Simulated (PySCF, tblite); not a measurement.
**C₄H₁₂Al₂N₂Si: geometry, infrared bands and NMR shifts**

What infrared bands and NMR shifts should C₄H₁₂Al₂N₂Si (`C[N]1C=C(C[SiH3])[N]([AlH2])[AlH]1`) show?

Computed with tblite 0.8.0 and PySCF 2.14.0, with density-fitted response routines of our own, on a single molecule in the gas phase. Atoms count from 0, in the outputs and in this text.

### 1 The molecule as given

21 atoms, charge 0, multiplicity 1; geometry from: force field or distance geometry start.

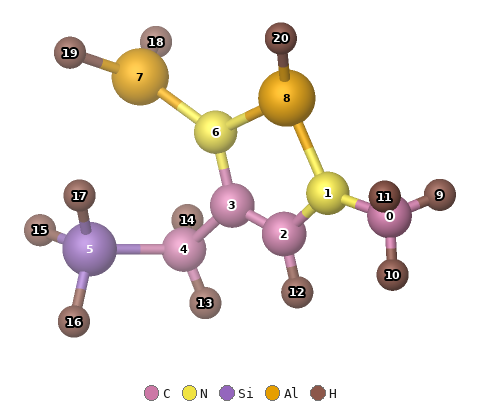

The starting geometry (carbon pink, nitrogen yellow, silicon purple, aluminium amber, hydrogen brown), atoms numbered.

### 2 Relaxing the molecule with GFN2-xTB

The job: settings as JSON, then the geometry in Å.

```
{"job": {"kind": "relax", "xc": "GFN2-xTB", "basis": "xTB"}, "charge": 0, "multiplicity": 1}
C      3.508800     0.737900     0.430500
N      2.052300     0.687200     0.208700
C      1.267300    -0.342800    -0.342400
C      0.003300    -0.216900    -0.461600
C     -0.869600    -1.337900    -1.060100
Si    -2.128900    -1.965000     0.126000
N     -0.662600     0.945700    -0.013000
Al    -2.540800     1.370500    -0.044700
Al     0.765500     2.057700     0.678600
H      3.997100     1.438300    -0.256200
H      3.934600    -0.263800     0.262900
H      3.748200     1.067300     1.456700
H      1.799700    -1.268000    -0.686600
H     -0.263800    -2.127800    -1.513900
H     -1.417200    -0.827900    -1.908700
H     -3.488500    -2.003700    -0.448500
H     -1.693800    -3.317400     0.533100
H     -2.184000    -1.075000     1.297900
H     -3.116900     2.048600    -1.369700
H     -3.475200     1.328000     1.234600
H      0.755600     3.082000     1.875900
```

Started as:

```console
OMP_NUM_THREADS=1 python probes_run.py task.json out
```

The driver reads the jobs from task.json and runs them one after another.

The log of the run:

```text
step      E/eV     max force
  0    -664.20908    5.508
  1    -664.56427    3.596
  2    -664.78558    1.260
  3    -664.89920    1.005
  4    -664.96926    1.069
  5    -665.06600    0.683
  6    -665.08847    0.279
  7    -665.10020    0.338
  8    -665.10951    0.352
  9    -665.12045    0.262
 10    -665.12999    0.238
 11    -665.13948    0.247
 12    -665.14753    0.307
 13    -665.15370    0.250
 14    -665.15804    0.128
 15    -665.16150    0.147
 16    -665.16515    0.185
 17    -665.16950    0.210
 18    -665.17350    0.167
 19    -665.17635    0.148
 20    -665.17851    0.112
 21    -665.18097    0.135
 22    -665.18438    0.166
 23    -665.18838    0.176
 24    -665.19201    0.149
 25    -665.19512    0.114
 26    -665.19838    0.130
 27    -665.20207    0.161
 28    -665.20591    0.177
 29    -665.20962    0.147
 30    -665.21328    0.151
 31    -665.21704    0.147
 32    -665.22064    0.134
 33    -665.22385    0.148
 34    -665.22687    0.157
 35    -665.23017    0.149
 36    -665.23401    0.153
 37    -665.23819    0.153
 38    -665.24234    0.175
 39    -665.24612    0.122
 40    -665.24910    0.115
 41    -665.25128    0.100
 42    -665.25312    0.112
 43    -665.25497    0.126
 44    -665.25722    0.133
 45    -665.26068    0.106
 46    -665.26227    0.101
 47    -665.26420    0.095
 48    -665.26564    0.096
 49    -665.26699    0.088
 50    -665.26821    0.079
 51    -665.26948    0.089
 52    -665.27065    0.081
 53    -665.27174    0.066
 54    -665.27283    0.078
 55    -665.27404    0.084
 56    -665.27535    0.082
 57    -665.27655    0.082
 58    -665.27750    0.076
 59    -665.27832    0.112
 60    -665.27939    0.108
 61    -665.28112    0.090
 62    -665.28258    0.099
 63    -665.28430    0.108
 64    -665.28588    0.106
 65    -665.28744    0.122
 66    -665.28896    0.124
 67    -665.29084    0.144
 68    -665.29330    0.156
 69    -665.29580    0.099
 70    -665.29361    0.338
 71    -665.29823    0.075
 72    -665.29895    0.065
 73    -665.30114    0.096
 74    -665.30198    0.054
 75    -665.30318    0.053
 76    -665.30377    0.050
 77    -665.30426    0.049
 78    -665.30477    0.053
 79    -665.30541    0.049
 80    -665.30590    0.054
 81    -665.30631    0.056
 82    -665.30675    0.049
 83    -665.30728    0.047
 84    -665.30786    0.062
 85    -665.30840    0.056
 86    -665.30895    0.054
 87    -665.30950    0.051
 88    -665.31029    0.065
 89    -665.31122    0.078
 90    -665.31269    0.094
 91    -665.31454    0.101
 92    -665.31663    0.100
 93    -665.31874    0.112
 94    -665.32097    0.119
 95    -665.32304    0.121
 96    -665.32499    0.150
 97    -665.32727    0.116
 98    -665.33021    0.078
 99    -665.33229    0.091
100    -665.33473    0.104
101    -665.33624    0.099
102    -665.33763    0.083
103    -665.33894    0.118
104    -665.34134    0.123
105    -665.34425    0.114
106    -665.34884    0.098
107    -665.34999    0.076
108    -665.35209    0.092
109    -665.35410    0.105
110    -665.35662    0.110
111    -665.35891    0.146
112    -665.36062    0.099
113    -665.36193    0.083
114    -665.36304    0.060
115    -665.36414    0.077
116    -665.36489    0.092
117    -665.36608    0.088
118    -665.36734    0.074
119    -665.36851    0.062
120    -665.36933    0.052
121    -665.36997    0.049
122    -665.37067    0.046
123    -665.37136    0.044
124    -665.37185    0.063
125    -665.37227    0.047
126    -665.37281    0.046
127    -665.37373    0.061
128    -665.37459    0.064
129    -665.37555    0.055
130    -665.37609    0.048
131    -665.37660    0.050
132    -665.37720    0.066
133    -665.37767    0.064
134    -665.37802    0.047
135    -665.37833    0.038
136    -665.37865    0.036
137    -665.37896    0.047
138    -665.37917    0.039
139    -665.37931    0.027
140    -665.37943    0.024
141    -665.37957    0.032
142    -665.37972    0.034
143    -665.37985    0.025
144    -665.37997    0.024
145    -665.38008    0.025
146    -665.38017    0.032
147    -665.38023    0.023
148    -665.38026    0.013
149    -665.38029    0.013
150    -665.38032    0.015
151    -665.38037    0.022
152    -665.38045    0.025
153    -665.38055    0.023
154    -665.38065    0.023
155    -665.38074    0.023
156    -665.38082    0.025
157    -665.38091    0.024
158    -665.38101    0.021
159    -665.38112    0.019
160    -665.38123    0.021
161    -665.38131    0.019
162    -665.38137    0.019
163    -665.38141    0.013
164    -665.38145    0.015
165    -665.38149    0.014
166    -665.38154    0.018
167    -665.38159    0.018
168    -665.38164    0.014
169    -665.38169    0.014
170    -665.38171    0.010
171    -665.38173    0.010
172    -665.38174    0.008
```

Along the way: (not every step is listed)

```csv
step,energy from step 0 (eV),largest force (eV/Å)
0,0.0000,5.5079
1,-0.3552,3.5962
2,-0.5765,1.2597
3,-0.6901,1.0046
4,-0.7602,1.0692
5,-0.8569,0.6830
6,-0.8794,0.2789
7,-0.8911,0.3383
8,-0.9004,0.3524
23,-0.9793,0.1757
38,-1.0333,0.1746
53,-1.0627,0.0661
68,-1.0842,0.1558
83,-1.0982,0.0468
98,-1.1211,0.0778
113,-1.1529,0.0835
128,-1.1655,0.0644
143,-1.1708,0.0250
158,-1.1719,0.0211
167,-1.1725,0.0183
168,-1.1726,0.0137
169,-1.1726,0.0139
170,-1.1726,0.0102
171,-1.1726,0.0105
172,-1.1727,0.0075
```

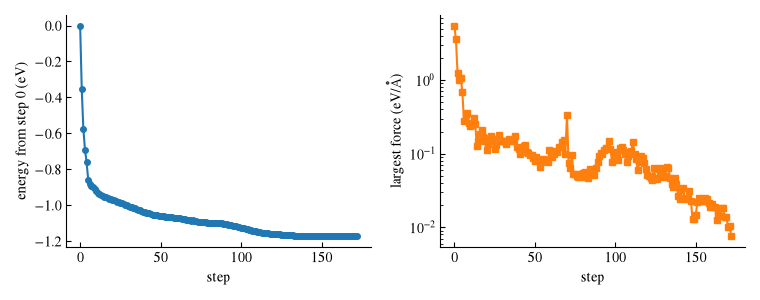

Energy and largest force along the relaxation.

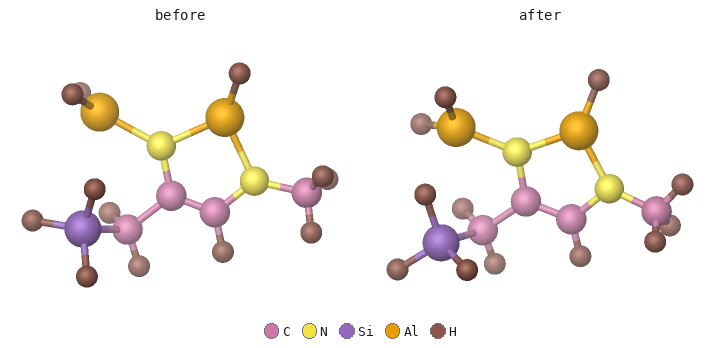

Before and after, at one scale.

Close pairs (by a distance rule), those that changed most:

```csv
bond,before (Å),after (Å),change (Å)
N1–Al8,1.938,1.805,-0.133
N6–Al8,1.938,1.821,-0.117
N6–Al7,1.926,1.814,-0.112
C2–C3,1.276,1.340,+0.064
Al8–H20,1.576,1.515,-0.060
C4–Si5,1.840,1.899,+0.059
Al7–H18,1.596,1.549,-0.047
C3–C4,1.542,1.495,-0.047
```

The final coordinates are the input of the step that follows.

### 3 Infrared spectrum with GFN2-xTB

The job: settings as JSON, then the geometry in Å.

```
{"job": {"kind": "ir", "xc": "GFN2-xTB", "basis": "xTB"}, "charge": 0, "multiplicity": 1}
C      3.416819     0.468632     0.549829
N      2.006802     0.744810     0.378983
C      1.276254    -0.204993    -0.379755
C     -0.049730    -0.057236    -0.506651
C     -0.931805    -1.002545    -1.256662
Si    -2.016385    -1.969072    -0.033121
N     -0.690100     1.053906     0.145947
Al    -2.494420     1.199687     0.263053
Al     0.746198     1.969014     0.789524
H      3.933403     0.426347    -0.415649
H      3.573102    -0.484913     1.066634
H      3.864267     1.263198     1.145969
H      1.817686    -1.023156    -0.833285
H     -0.326010    -1.664487    -1.875038
H     -1.582362    -0.421184    -1.919943
H     -2.928318    -2.870324    -0.742098
H     -1.183657    -2.721132     0.904667
H     -2.843611    -0.974136     0.727922
H     -3.367456     1.317037    -1.011089
H     -3.088488     1.601621     1.634399
H      0.858890     3.365869     1.365892
```

The log of the run:

```text
mode    cm-1     km/mol
  1      40.5      0.06
  2      70.4      0.35
  3     112.1      1.26
  4     127.0      3.59
  5     131.4      0.07
  6     161.4      0.03
  7     165.9      0.63
  8     187.9      1.90
  9     217.0      4.42
 10     252.4      0.82
 11     287.1      5.21
 12     307.5      2.96
 13     331.9      2.98
 14     366.7     78.36
 15     432.2    104.15
 16     445.0    222.69
 17     473.8     19.73
 18     498.8    111.40
 19     501.1      7.65
 20     524.7    222.81
 21     563.0    149.95
 22     603.0     24.10
 23     631.7     43.89
 24     736.6     42.47
 25     749.6      4.03
 26     761.8     57.34
 27     779.3    209.58
 28     785.4    149.56
 29     786.3    233.65
 30     809.3    438.62
 31     833.6    112.67
 32     968.9    267.96
 33    1003.8     48.11
 34    1091.1     25.36
 35    1107.0      0.16
 36    1141.7     91.34
 37    1189.7     73.29
 38    1200.2     28.24
 39    1234.0     86.13
 40    1284.2    115.65
 41    1412.1      0.58
 42    1423.8      5.65
 43    1482.1      2.91
 44    1493.8      9.03
 45    1656.1     41.11
 46    1755.1    401.11
 47    1766.8    193.53
 48    1927.2    823.28
 49    1933.2    202.09
 50    2255.7    341.04
 51    2280.5    262.87
 52    2902.1     31.74
 53    2906.5     53.46
 54    2929.1     75.39
 55    2987.1     24.74
 56    3005.3     29.23
 57    3052.4     54.21
```

Which atoms move in the most intense modes:

```csv
cm⁻¹,km/mol,atoms
525,222.8,"H20 16 %, Al8 16 %, Al7 11 %"
786,233.7,"H17 37 %, H16 24 %, H18 11 %"
809,438.6,"H17 27 %, H18 19 %, H15 16 %, H19 16 %"
969,268.0,"N6 62 %, C2 12 %"
1755,401.1,"H18 76 %, H19 19 %"
1927,823.3,H17 88 %
2256,341.0,H15 97 %
2280,262.9,H16 97 %
```

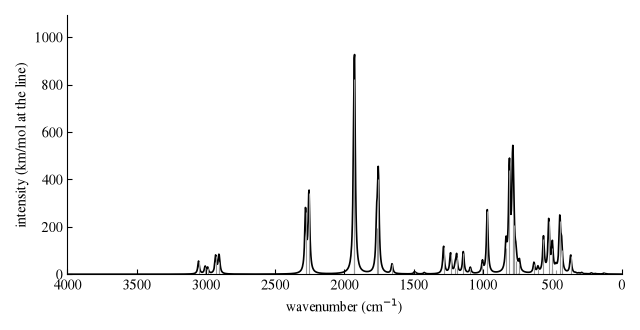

The infrared spectrum from these modes, unscaled. Lines are broadened to a width of 14 cm⁻¹ (Lorentzian).

### 4 Nuclear shieldings: PBE0/pcSseg-1

Same as in step 3 but for these lines:

```diff
@@ -1,2 +1,2 @@
-{"job": {"kind": "ir", "xc": "GFN2-xTB", "basis": "xTB"}, "charge": 0, "multiplicity": 1}
+{"job": {"kind": "nmr", "xc": "PBE0", "basis": "pcSseg-1"}, "charge": 0, "multiplicity": 1}
 C      3.416819     0.468632     0.549829
```

With the program's defaults for keys left out, this is: GIAO PBE0/pcSseg-1 NMR shielding, non-relativistic, gas phase.

The log of the run:

```text
coarse grid: 18784 points
cycle   1  E = -1042.6740346599  dE =  8.979e-01  |g| = 6.016e-01  |ddm| = 4.333e+00
cycle   2  E = -1042.5307544159  dE =  1.433e-01  |g| = 9.725e-01  |ddm| = 1.528e+00
cycle   3  E = -1042.7635539887  dE = -2.328e-01  |g| = 1.199e-01  |ddm| = 1.043e+00
cycle   4  E = -1042.7660580266  dE = -2.504e-03  |g| = 5.960e-02  |ddm| = 1.511e-01
cycle   5  E = -1042.7668111145  dE = -7.531e-04  |g| = 2.500e-02  |ddm| = 7.806e-02
cycle   6  E = -1042.7669498757  dE = -1.388e-04  |g| = 6.805e-03  |ddm| = 2.648e-02
cycle   7  E = -1042.7669607913  dE = -1.092e-05  |g| = 1.131e-03  |ddm| = 6.876e-03
cycle   8  E = -1042.7669611002  dE = -3.089e-07  |g| = 3.968e-04  |ddm| = 1.613e-03
final grid: 166992 points
cycle   9  E = -1042.8142269322  dE = -2.681e-05  |g| = 7.910e-03  |ddm| = 3.258e-02
cycle  10  E = -1042.8142113257  dE =  1.561e-05  |g| = 1.115e-02  |ddm| = 1.792e-02
cycle  11  E = -1042.8142426399  dE = -3.131e-05  |g| = 1.520e-03  |ddm| = 1.117e-02
cycle  12  E = -1042.8142431158  dE = -4.759e-07  |g| = 2.942e-04  |ddm| = 1.300e-03
cycle  13  E = -1042.8142431328  dE = -1.698e-08  |g| = 1.489e-04  |ddm| = 4.626e-04
cycle  14  E = -1042.8142431375  dE = -4.724e-09  |g| = 4.171e-05  |ddm| = 1.525e-04
cycle  15  E = -1042.8142431379  dE = -3.749e-10  |g| = 1.401e-05  |ddm| = 5.374e-05
converged SCF energy = -1042.8142431379

GIAO shielding tensors (ppm)
atom      isotropic    diamagn.    paramagn.     s11        s22        s33       span
  0 C      148.016     239.629     -91.613    125.723    133.377    184.950     59.227
  1 N      142.920     334.282    -191.362     42.819    168.224    217.719    174.900
  2 C       58.447     255.196    -196.749    -20.711     85.487    110.566    131.277
  3 C       54.383     257.116    -202.734    -27.647     65.934    124.862    152.508
  4 C      166.832     251.722     -84.891    150.457    156.201    193.837     43.381
  5 Si     414.971     879.723    -464.752    376.326    420.002    448.584     72.258
  6 N      123.348     328.242    -204.895     35.214    117.203    217.625    182.411
  7 Al     371.325     796.404    -425.080    334.662    376.151    403.161     68.499
  8 Al     390.306     800.496    -410.190    350.945    359.194    460.778    109.833
  9 H       28.199      27.080       1.119     23.707     25.783     35.106     11.399
 10 H       28.361      28.062       0.300     23.748     26.208     35.128     11.380
 11 H       28.190      26.806       1.384     23.489     26.946     34.135     10.646
 12 H       25.676      36.159     -10.483     22.660     24.565     29.804      7.143
 13 H       29.423      31.434      -2.011     24.379     28.585     35.305     10.926
 14 H       28.882      31.230      -2.348     25.048     27.532     34.067      9.019
 15 H       27.442      28.444      -1.002     24.201     24.617     33.507      9.306
 16 H       27.732      29.316      -1.583     24.332     26.184     32.681      8.349
 17 H       27.646      29.904      -2.258     23.515     28.777     30.645      7.129
 18 H       26.584      29.523      -2.939     23.411     24.958     31.382      7.971
 19 H       26.765      29.498      -2.732     23.463     24.747     32.086      8.623
 20 H       27.298      30.752      -3.453     23.388     24.551     33.957     10.570
```

Run time: 1.9 min. Hardware: 1 thread of Arm Neoverse N1, shared host; peak memory 1.1 GiB.

Shifts follow as δ = σ(reference) − σ, with reference shieldings (ppm) from runs at the same level and on the same kind of geometry: 1H TMS 31.72, 13C TMS 186.9, 29Si TMS 349.2, 15N NH3 267.7, 27Al AlH4- 490.0. The references are single molecules in the gas phase, so shifts against H2O, NH3, PH3, H3PO4 or CFCl3 are not on the usual liquid scales and can be off by tens of ppm. Shifts against hydride references such as AlH4− lie on their own scale. Atoms listed in one row are averaged.

```csv
atoms,environment,σ (ppm),δ (ppm)
C3,alkene carbon bearing nitrogen,54.4,132.5
C2,alkene carbon bearing nitrogen,58.4,128.5
C0,methyl carbon bonded to N,148.0,38.9
C4,allylic sp3 CH2 bonded to Si,166.8,20.1
H12,hydrogen on an alkene carbon bearing nitrogen,25.68,6.04
"H18, H19",hydrogen on an aluminium bonded to N,26.67,5.04
H20,"hydrogen on an aluminium bonded to 2 N, in a 5-membered ring",27.30,4.42
"H15, H16, H17",hydrogen on a silicon bonded to C,27.61,4.11
"H9, H10, H11",hydrogen on a methyl carbon bonded to N,28.25,3.47
"H13, H14",hydrogen on an allylic sp3 CH2 bonded to Si,29.15,2.56
N6,enamine nitrogen,123.3,144.4
N1,enamine nitrogen,142.9,124.8
Si5,"silicon bonded to C, 3 H",415.0,-65.8
Al7,"aluminium bonded to N, 2 H",371.3,118.6
Al8,"aluminium bonded to 2 N, H, in a 5-membered ring",390.3,99.7
```

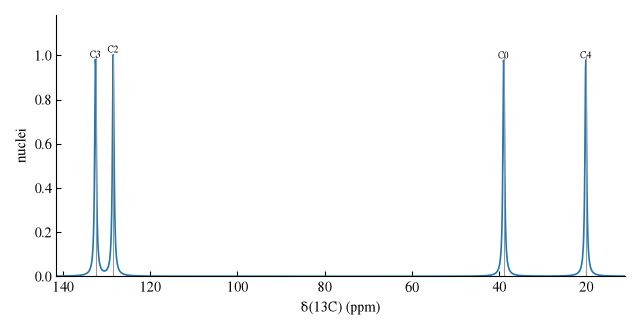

13C lines at the computed shifts, without couplings. Lines are broadened to a width of 0.45 ppm (Lorentzian).

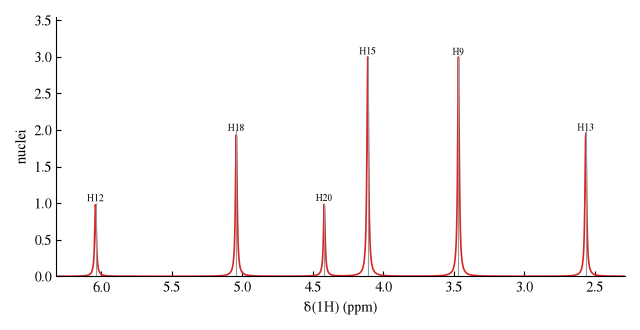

1H lines at the computed shifts, without couplings. Lines are broadened to a width of 0.01 ppm (Lorentzian).

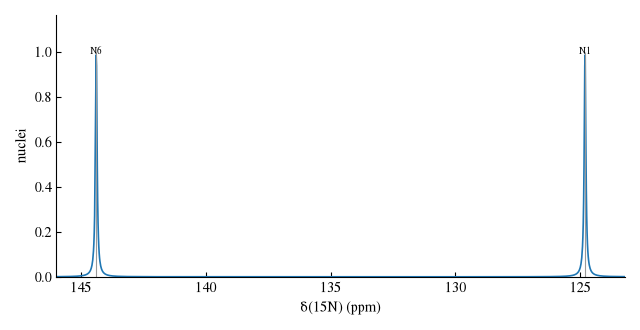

15N lines at the computed shifts, without couplings. Lines are broadened to a width of 0.08 ppm (Lorentzian).

Charges from the same density, by scheme (e):

```csv
atoms,Mulliken,IAO,Hirshfeld,ESP fit
C0,-0.04,-0.29,-0.07,-0.44
N1,-0.83,-0.46,-0.21,-0.17
C2,0.12,-0.15,-0.06,-0.24
C3,0.10,0.04,0.00,0.02
C4,-0.46,-0.53,-0.15,-0.43
Si5,0.52,0.66,0.35,0.42
N6,-1.04,-0.78,-0.36,-0.56
Al7,0.85,0.74,0.44,0.84
Al8,0.98,0.88,0.50,0.69
```

IAO charges:

C0 -0.29; N1 -0.46; C2 -0.15; C3 0.04; C4 -0.53; Si5 0.66; N6 -0.78; Al7 0.74; Al8 0.88; H9 0.13; H10 0.13; H11 0.14; H12 0.14; H13 0.16; H14 0.16; H15 -0.11; H16 -0.10; H17 -0.13; H18 -0.22; H19 -0.22; H20 -0.20

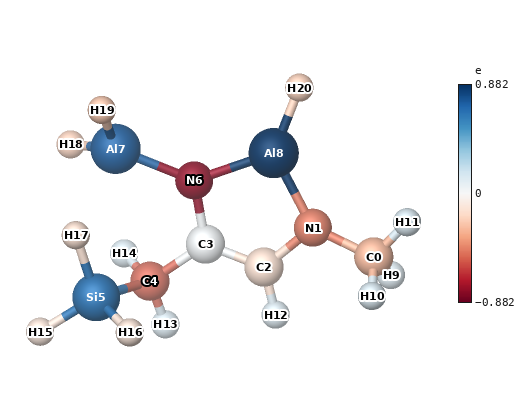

IAO charges, as colours on the atoms.

Mayer bond orders: C0–N1 0.96, N1–C2 1.00, C2–C3 1.75, C3–C4 1.02, C4–Si5 0.92, C3–N6 0.94, N6–Al7 0.84, N6–Al8 0.92, Al8–N1 0.95.

Ring of atoms N1, C2, C3, N6, Al8: NICS(0) -6.5, NICS(1) -3.7, NICS(1)zz -7.7 ppm (means of both faces).

### 5 What came out

| quantity | value |
| --- | --- |
| strongest single infrared mode (GFN2-xTB) | 1927 cm⁻¹, 823 km/mol |
| zero-point energy (GFN2-xTB) | 87.3 kcal/mol |
| 13C shifts against TMS (PBE0/pcSseg-1) | 132.5, 128.5, 38.9, 20.1 ppm |
| 1H shifts against TMS (PBE0/pcSseg-1, means over atoms taken as alike) | 6.04, 5.04, 4.42, 4.11, 3.47, 2.56 ppm |
| 15N shifts against NH3 (PBE0/pcSseg-1) | 144.4, 124.8 ppm |
| 29Si shifts against TMS (PBE0/pcSseg-1) | -65.8 ppm |
| 27Al shifts against AlH4- (PBE0/pcSseg-1) | 118.6, 99.7 ppm |

The optimisation took 172 steps and gained 1.173 eV; among the close pairs (by a distance rule), N1–Al8 changed most, from 1.938 to 1.805 Å. All 57 modes are real, so the xTB geometry is a minimum. The strongest single mode, at 1927 cm⁻¹, moves mainly H17. GFN2-xTB is a fitted tight-binding method: band positions and strengths are rough. Its intensities can rank the bands wrongly. The most deshielded hydrogen is H12 (hydrogen on an alkene carbon bearing nitrogen), at 6.04 ppm: attached to an sp2 carbon and in the plane of the double bond.
